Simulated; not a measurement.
# Nudged elastic band of GaN2H5Cl (part 2 of 2)

GaN2H5Cl, multiplicity 2; UKS PBE/def2-SVP. It belongs to a series of runs on one base structure; here: band between the two ends.

Geometry of the input (Å):
```
Ga 0.0090  0.2612  0.8293
H  -0.0697  1.6368  1.5703
N  1.3019  0.1240  -0.6355
H  1.4764  -0.8032  -1.0469
H  1.3540  0.8346  -1.3778
N  -1.3328  -0.0629  -0.5619
H  -1.5258  0.6348  -1.2930
H  -1.3922  -1.0040  -0.9748
Cl 0.1792  -1.6213  1.9504
```

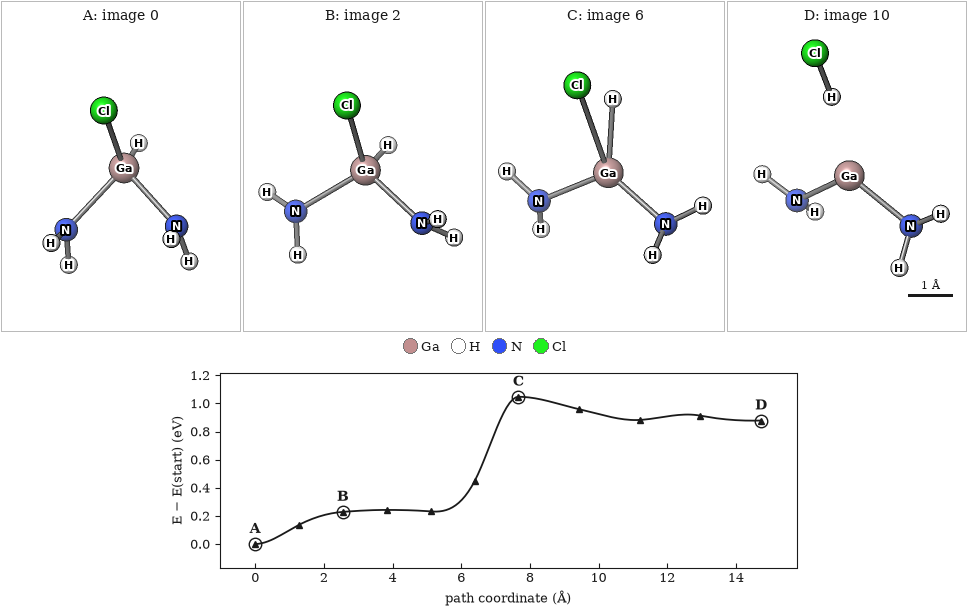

*Images of the last band (counted from 0; ball-and-stick, seen at a tilt) above the energy along the path; the line is a cubic interpolation that uses the forces.*

The highest image is number 6, 1.047 eV above the start and 0.169 eV above the end (the climbing image); the end lies 0.878 eV above the start. A further maximum stands at image 3, 0.243 eV from the start, so the path isn't one elementary step. A further maximum stands at image 9, 0.913 eV from the start, so the path isn't one elementary step. The path is 14.74 Å long. The band converged in 26 iterations.

```
Total energy: -67932.32230649 eV, -2496.4667985818 hartree
Atom 0 at     0.037137     0.252540     0.047595 Å, force    -0.000490     0.000897     0.000452 eV/Å
Atom 1 at     0.028892     0.182412     1.779345 Å, force    -0.000013     0.000297    -0.000541 eV/Å
Atom 2 at     1.584810     0.408888    -0.954846 Å, force    -0.000451    -0.000040     0.000585 eV/Å
Atom 3 at     2.445680     0.556901    -0.417454 Å, force     0.000542     0.000146    -0.000172 eV/Å
Atom 4 at     1.744743    -0.371407    -1.604365 Å, force     0.000254    -0.000383    -0.000579 eV/Å
Atom 5 at    -1.574079    -0.036492    -0.815058 Å, force    -0.000970    -0.000358    -0.000263 eV/Å
Atom 6 at    -2.392815    -0.207025    -0.222034 Å, force     0.000383    -0.000068     0.000093 eV/Å
Atom 7 at    -1.826327     0.629023    -1.554359 Å, force     0.000722     0.000080     0.000161 eV/Å
Atom 8 at    -0.048037    -1.414842     2.201175 Å, force     0.000023    -0.000570     0.000264 eV/Å
Dipole moment:    -0.038814     0.274849    -0.318152 e Å
this run last wrote the band of iteration 26 to [file]
```

### The last band as extended XYZ (Å, eV, eV/Å)
```
9
Properties=species:S:1:pos:R:3:forces:R:3 image=0 energy=-67933.36926
Ga    0.0090    0.2612    0.8293   -0.0033  -0.0152   0.0059
H    -0.0697    1.6368    1.5703   -0.0007  -0.0013  -0.0075
N     1.3019    0.1240   -0.6355    0.0022   0.0077  -0.0045
H     1.4764   -0.8032   -1.0469   -0.0006  -0.0027   0.0037
H     1.3540    0.8346   -1.3778    0.0003   0.0007   0.0009
N    -1.3328   -0.0629   -0.5619    0.0068   0.0057   0.0052
H    -1.5258    0.6348   -1.2930   -0.0032   0.0039  -0.0041
H    -1.3922   -1.0040   -0.9748    0.0011  -0.0040   0.0076
Cl    0.1792   -1.6213    1.9504   -0.0027   0.0051  -0.0072
9
Properties=species:S:1:pos:R:3:forces:R:3 image=1 energy=-67933.23235
Ga    0.0019    0.1911    0.6582   -0.0007   0.0136   0.0274
H    -0.1319    1.6392    1.2604   -0.0057   0.0046   0.0396
N     1.4083    0.0404   -0.6555   -0.0099   0.0115   0.0107
H     1.8555   -0.8485   -0.9105   -0.0386  -0.0052  -0.0331
H     1.7418    0.8015   -1.2579   -0.0230   0.0036  -0.0127
N    -1.5098   -0.1541   -0.5340    0.0124   0.0069   0.0047
H    -2.2119    0.5808   -0.6948    0.0320   0.0480  -0.0558
H    -1.4009   -0.7035   -1.3962    0.0265  -0.0706   0.0220
Cl    0.2470   -1.5468    1.9902    0.0070  -0.0124  -0.0028
9
Properties=species:S:1:pos:R:3:forces:R:3 image=2 energy=-67933.14056
Ga    0.0042    0.0454    0.4123   -0.0002  -0.0002   0.0023
H    -0.1250    1.5550    0.9536   -0.0020   0.0005   0.0043
N     1.5049   -0.0124   -0.7620   -0.0022   0.0012  -0.0002
H     2.2330   -0.7239   -0.6271   -0.0033  -0.0038  -0.0075
H     1.9321    0.8561   -1.1034   -0.0004   0.0040   0.0039
N    -1.6203   -0.2447   -0.5926   -0.0019  -0.0004   0.0017
H    -2.5065    0.0751   -0.1799   -0.0003   0.0103  -0.0003
H    -1.6356   -0.0456   -1.6020    0.0074  -0.0115  -0.0053
Cl    0.2133   -1.5050    1.9610    0.0028  -0.0002   0.0011
9
Properties=species:S:1:pos:R:3:forces:R:3 image=3 energy=-67933.12674
Ga    0.0044   -0.0124    0.2539    0.0021  -0.0017   0.0011
H    -0.0264    1.5217    0.7899   -0.0006   0.0001  -0.0001
N     1.6334   -0.0900   -0.7472    0.0016   0.0010   0.0018
H     2.4439   -0.4535   -0.2284   -0.0004   0.0004  -0.0016
H     1.9349    0.7345   -1.2825   -0.0005  -0.0007  -0.0004
N    -1.6381   -0.1740   -0.7124   -0.0045   0.0006  -0.0022
H    -2.4145   -0.5934   -0.1839    0.0013  -0.0001   0.0002
H    -1.9996    0.6368   -1.2311    0.0012   0.0003   0.0003
Cl    0.0620   -1.5698    1.8017   -0.0003   0.0001   0.0009
9
Properties=species:S:1:pos:R:3:forces:R:3 image=4 energy=-67933.13743
Ga    0.0155    0.0074    0.4066   -0.0016  -0.0001  -0.0011
H     0.1123    1.4568    1.0940   -0.0006  -0.0113   0.0136
N     1.6060   -0.1423   -0.6796    0.0008   0.0093  -0.0082
H     2.5154    0.0878   -0.2579   -0.0046   0.0135  -0.0027
H     1.5944    0.1900   -1.6534    0.0008  -0.0144  -0.0002
N    -1.5259    0.0178   -0.7216   -0.0021   0.0035   0.0020
H    -2.1642   -0.7874   -0.7025   -0.0035   0.0096   0.0098
H    -2.0756    0.8809   -0.8086    0.0107  -0.0059  -0.0176
Cl   -0.0779   -1.7110    1.7831   -0.0001  -0.0040   0.0044
9
Properties=species:S:1:pos:R:3:forces:R:3 image=5 energy=-67932.92275
Ga    0.0389   -0.0572    0.3737    0.0014  -0.1491   0.1592
H     0.0802    1.0024    1.5693    0.0180   0.4338  -0.1060
N     1.5850    0.0598   -0.7165    0.0022  -0.1890   0.1157
H     2.4184    0.5722   -0.4139   -0.0111  -0.0012   0.0005
H     1.5985   -0.1015   -1.7269   -0.0656   0.1061  -0.0468
N    -1.5377    0.0080   -0.6818    0.0251   0.0103   0.0640
H    -2.4058   -0.4143   -0.3380   -0.0104  -0.0969  -0.0647
H    -1.7437    0.7245   -1.3856    0.0450   0.0311   0.0633
Cl   -0.0337   -1.7939    1.7797   -0.0047  -0.1450  -0.1853
9
Properties=species:S:1:pos:R:3:forces:R:3 image=6 energy=-67932.32227
Ga    0.0371    0.2525    0.0476   -0.0005   0.0009   0.0005
H     0.0289    0.1824    1.7793    0.0000   0.0003  -0.0005
N     1.5848    0.4089   -0.9548   -0.0005   0.0000   0.0006
H     2.4457    0.5569   -0.4175    0.0005   0.0001  -0.0002
H     1.7447   -0.3714   -1.6044    0.0003  -0.0004  -0.0006
N    -1.5741   -0.0365   -0.8151   -0.0010  -0.0004  -0.0003
H    -2.3928   -0.2070   -0.2220    0.0004  -0.0001   0.0001
H    -1.8263    0.6290   -1.5544    0.0007   0.0001   0.0002
Cl   -0.0480   -1.4148    2.2012    0.0000  -0.0006   0.0003
9
Properties=species:S:1:pos:R:3:forces:R:3 image=7 energy=-67932.41028
Ga   -0.0349    0.3181   -0.0416    0.0018  -0.0133  -0.0058
H     0.0839   -0.1451    2.0412    0.0031  -0.0234   0.0158
N     1.5570    0.0279   -0.9927    0.0006   0.0075   0.0006
H     2.4114    0.1315   -0.4313   -0.0061  -0.0243  -0.0004
H     1.6679    0.6260   -1.8231   -0.0036   0.0381  -0.0127
N    -1.6384   -0.0017   -0.8831   -0.0025   0.0296  -0.0021
H    -2.5238    0.2711   -0.4524   -0.0031   0.0220  -0.0107
H    -1.7227   -0.0690   -1.9014    0.0029  -0.0439  -0.0099
Cl    0.1997   -1.1589    2.9443    0.0068   0.0077   0.0253
9
Properties=species:S:1:pos:R:3:forces:R:3 image=8 energy=-67932.48692
Ga   -0.3920    0.0248   -0.0576   -0.0016   0.0044  -0.0096
H     0.2794   -0.3773    2.1359   -0.0025   0.0042  -0.0003
N     1.3320   -0.0511   -0.7891    0.0097  -0.0034  -0.0078
H     2.0750   -0.2609   -0.1110    0.0051   0.0130   0.0184
H     1.6170    0.7814   -1.3231   -0.0034  -0.0063  -0.0137
N    -1.7454    0.3644   -1.3012   -0.0093  -0.0064   0.0102
H    -2.7113    0.3640   -0.9552    0.0019   0.0060   0.0071
H    -1.7090   -0.2100   -2.1540    0.0081  -0.0017   0.0024
Cl    1.2544   -0.6353    3.0153   -0.0081  -0.0098  -0.0068
9
Properties=species:S:1:pos:R:3:forces:R:3 image=9 energy=-67932.45673
Ga   -0.2082    0.4892   -0.1457    0.0096   0.0018   0.0000
H     0.2060    0.2056    2.0799   -0.0027   0.0063  -0.0009
N     1.4203    0.2074   -1.0760    0.0013   0.0076  -0.0092
H     1.8111   -0.7252   -0.8679   -0.0071  -0.0049  -0.0325
H     2.1531    0.8792   -0.8078    0.0155  -0.0028   0.0135
N    -1.7004   -0.1934   -1.0072   -0.0001  -0.0126   0.0076
H    -2.6379    0.0271   -0.6595    0.0052  -0.0141   0.0094
H    -1.6983   -0.2086   -2.0339    0.0007   0.0124   0.0055
Cl    0.6542   -0.6813    2.9782   -0.0223   0.0062   0.0066
9
Properties=species:S:1:pos:R:3:forces:R:3 image=10 energy=-67932.49113
Ga    0.0150    0.0897   -0.0991    0.0057   0.0061   0.0092
H     0.0495    0.1060    2.1255    0.0054   0.0017   0.0190
N     1.5193    0.3142   -1.1904   -0.0032  -0.0132   0.0089
H     1.7033   -0.4698   -1.8315    0.0020   0.0028  -0.0046
H     2.3989    0.5475   -0.7149   -0.0069   0.0034  -0.0021
N    -1.5522   -0.3358   -1.0262    0.0001   0.0036  -0.0067
H    -2.4006   -0.4731   -0.4651    0.0048   0.0016   0.0010
H    -1.7805    0.2973   -1.8047   -0.0050  -0.0046  -0.0018
Cl    0.0473   -0.0760    3.4664   -0.0030  -0.0015  -0.0227
```

### Summary

```csv
quantity,value
outcome,converged
"highest image above the start",1.047 eV
"highest image above the end",0.169 eV
wall time,8.1 min (CPU time 31 min)
peak memory,0.27 GiB
```

Whether the highest image is a saddle point, and of what order, was not checked.

Hardware used: 4 threads of Arm Neoverse V1. The host was shared, and the program was a development build.
